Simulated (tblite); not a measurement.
C2H4F2: frequency calculation

The run: frequency calculation of C2H4F2 (1,2-difluoroethane). Method and program: GFN2-xTB harmonic vibrations, gas phase (tblite 0.8.0).

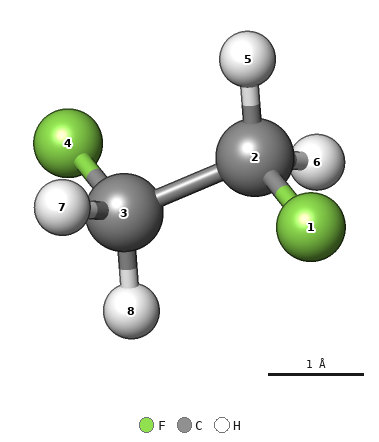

*The structure (ball-and-stick view, seen at a tilt; atoms are numbered from 1 in the order of the input).*

**Input**
```
{"job": {"kind": "ir", "xc": "GFN2-xTB", "basis": "xTB"}, "charge": 0, "multiplicity": 1}
F     -1.466313     0.924664    -0.365759
C     -0.735351    -0.188261    -0.049590
C      0.739925     0.192249     0.037651
F      1.473394    -0.920273     0.348973
H     -1.102397    -0.563369     0.911232
H     -0.905620    -0.929992    -0.836614
H      0.908716     0.932082     0.826716
H      1.105761     0.571725    -0.921739
```

The first line tells a small driver script what to run in tblite; the rest is the geometry in Å.

Hardware: 1 CPU thread, shared host.

Launch command:
```bash
OMP_NUM_THREADS=1 python <driver script> task.json out
```

**What the program printed**
```
mode    cm-1     km/mol
  1      82.6     18.89
  2     277.3     25.83
  3     446.3      0.00
  4     803.5      0.90
  5    1042.1      0.00
  6    1063.4    165.54
  7    1075.1      0.08
  8    1099.1      0.00
  9    1177.8     17.31
 10    1232.5      0.00
 11    1273.9      7.82
 12    1340.9      0.00
 13    1442.6      3.18
 14    1447.9      0.00
 15    2948.0      0.03
 16    2953.1      0.09
 17    2965.0     33.74
 18    2967.3     41.33
ZPE 153.352  H(298)-E 167.842  G(298)-E 83.625 kJ/mol  S 282.47 J/(mol K)
```

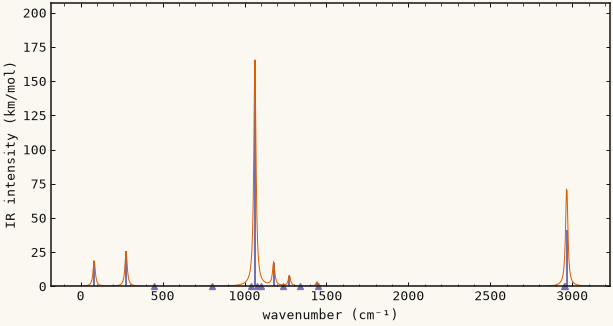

*Harmonic infrared spectrum, unscaled: sticks (degenerate modes added up, dark ones marked on the axis) with a Lorentzian envelope of 16 cm⁻¹ full width, scaled to the tallest stick.*

18 modes from 83 to 2967 cm⁻¹, none imaginary. The strongest line is at 1063 cm⁻¹ (166 km/mol).

**Summary**

```json
{"quantity": "outcome", "value": "converged"}
{"quantity": "total energy", "value": "−429.3707 eV"}
{"quantity": "zero-point energy", "value": "36.6520 kcal/mol"}
{"quantity": "peak memory", "value": "0.19 GiB"}
```

Run time: the GFN2-xTB harmonic vibrations run behind this (8 atoms in its input) needed 0.14 s of wall time on one thread of Arm Neoverse V1. The machine was shared with other jobs.
